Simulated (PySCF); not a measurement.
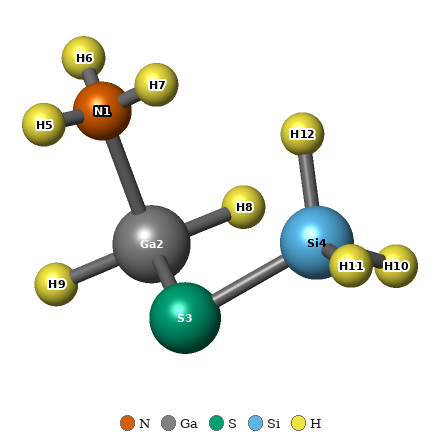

GaSiNH₈S, SMILES [NH3+][GaH2-][S][SiH3], singlet. Vertical core-electron binding energies by ΔSCF (PBE0, pcX-2 on the ionised atom, pcseg-1 elsewhere, spin-free X2C; PySCF 2.14.0, at a PBE0-D3(BJ)/def2-SVP geometry (no frequency check)), gas phase, against the vacuum level. One atom of each kind was ionised; within a panel, areas follow the number of like atoms and 2j + 1 (2p levels are split by first-order spin-orbit coupling, an approximation), each panel is scaled alone, Gaussians of 0.6 eV full width. Only the regions named are shown.

> Predict the S 2p and Si 2p photoelectron lines.

```csv
level,atoms,binding energy (eV)
S 2p1/2,S3,168.5
S 2p3/2,S3,167.3
Si 2p1/2,Si4,107.0
Si 2p3/2,Si4,106.4
```

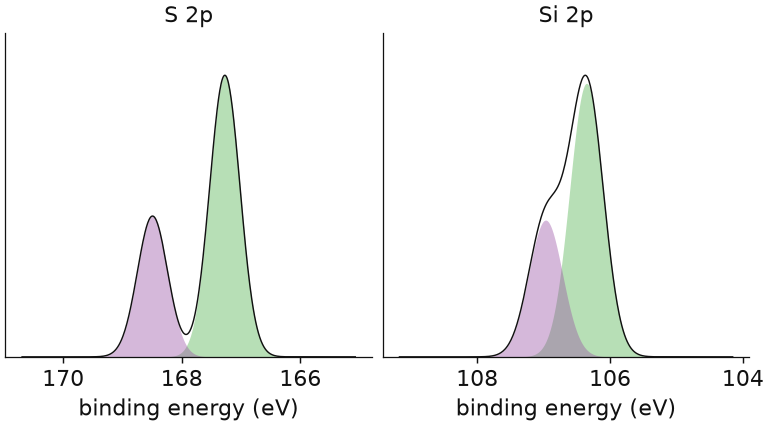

Caveats: one conformer of a flexible molecule.

Cost: the PySCF run behind this (12 atoms in its input) needed 44 s (wall time) on one thread of Arm Neoverse V1, with a peak memory of 0.7 GiB. The host was shared with other jobs.
